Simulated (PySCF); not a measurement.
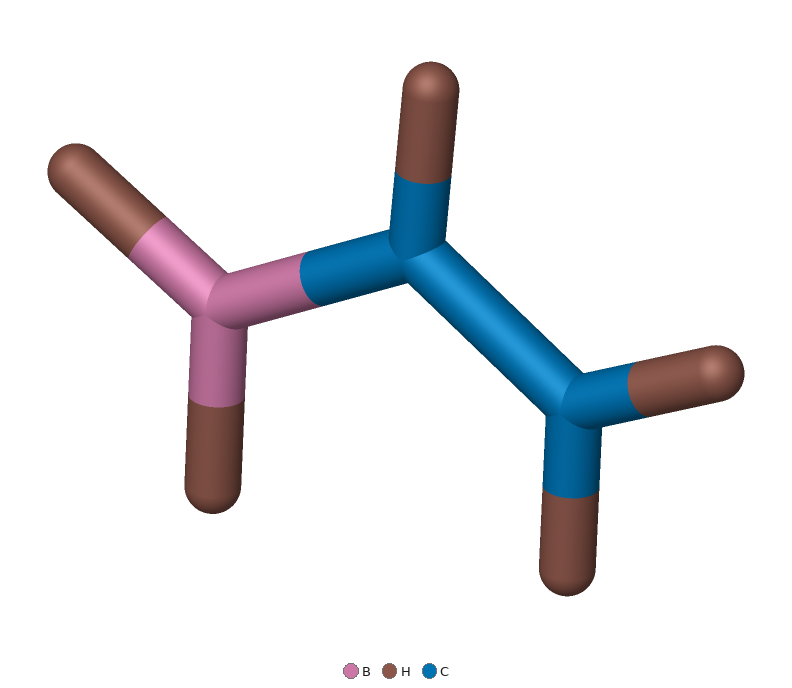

Computed geometry: PBE0-D4/def2-TZVP optimisation. No frequency run is at hand to confirm it as a minimum. Properties computed with RKS PBE-D4/def2-TZVPP, density fitting (PySCF 2.14.0).

Estimate the dispersion correction.

Answer. −9.8 kJ/mol.

The PBE-D4/def2-TZVPP run behind this (8 atoms in its input) needed 7.1 s of wall time on 4 threads of Arm Neoverse V1. The host was shared with other jobs.
